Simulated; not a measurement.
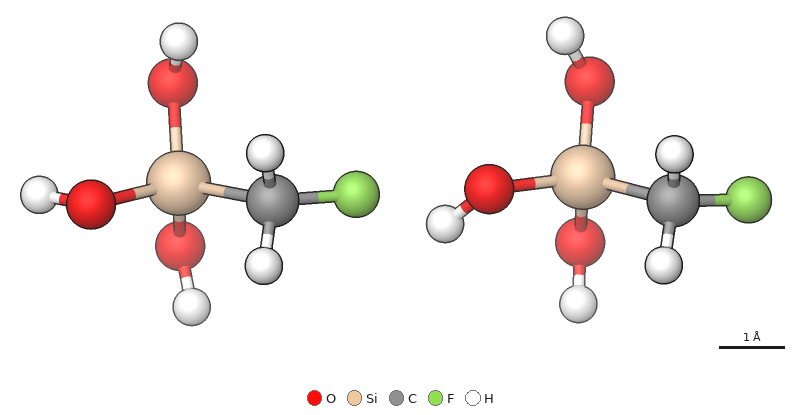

Two geometries of CH5FO3Si, drawn at one scale. One is the start of a relaxation, the other its converged end. Style: ball-and-stick. Shown at a tilt.

Theory: RKS PBE-D4/STO-3G. Set-up: no spin polarisation; force threshold 0.015 eV/Å; at most 40 steps.

Question: Which geometry has the lower energy?

Answer: The left one is the relaxed one. The run was meant to prepare an end point of a later path (torsion) calculation, from a guessed geometry; whether the relaxed structure still is that end point isn't judged here. The largest move after the best rigid fit is that of an H atom, 0.47 Å. By element the largest moves are H 0.47 Å, O 0.33 Å, F 0.17 Å, Si 0.14 Å, C 0.02 Å. Among the contacts that change: O–Si 1.630 → 1.729 Å, C–F 1.339 → 1.417 Å, C–Si 1.882 → 1.946 Å, C–H 1.071 → 1.126 Å. Among the angles between lasting bonds that change: Si–O–H 116.5° → 102.8°, Si–O–H 115.5° → 102.9°, O–Si–C 111.4° → 100.7°. Among other motions, groups turn about O–Si by about 45°, O–Si by about 30°. Over 8 geometry steps the energy falls by 1.113 eV. The largest force component goes from 3.5 to 0.0096 eV/Å. Cost: 18 s on 1 thread of Intel(R) Xeon(R) 6975P-C (Granite Rapids) (shared host), peak memory 0.17 GiB.

Limits of the set-up: STO-3G is a minimal basis, so the numbers are rough.
